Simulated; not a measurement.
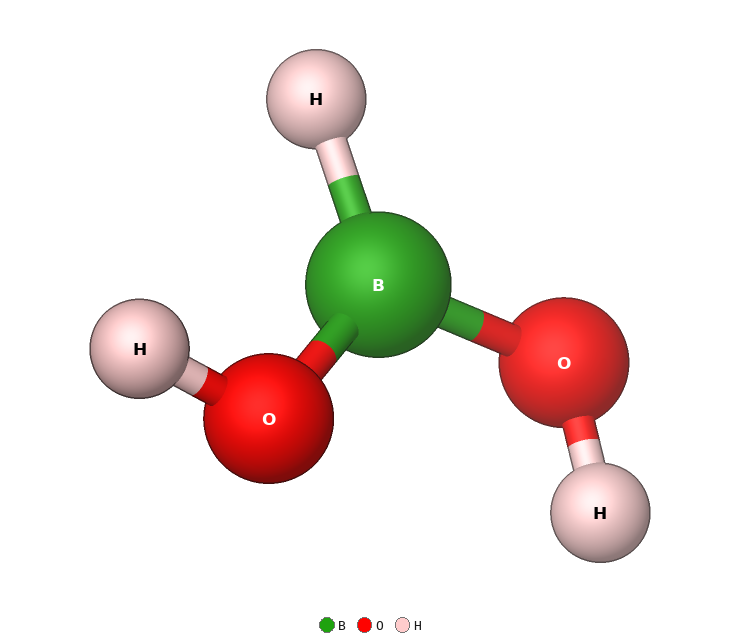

The computed structure is the end point of a PBE0-D4/def2-TZVP optimisation. Properties computed with RKS PBE0-D4/def2-TZVPP.

Q: Give the HOMO energy (Kohn–Sham orbital) at this level.

A: −9.41 eV.

Q: Estimate the HOMO–LUMO gap.

A: 10.33 eV.

Time and hardware: the PBE0-D4/def2-TZVPP run behind this (6 atoms in its input) took 1.4 s (wall time) on 4 threads of Intel Xeon at 2.5 GHz. The host was shared, and the program was a development build.
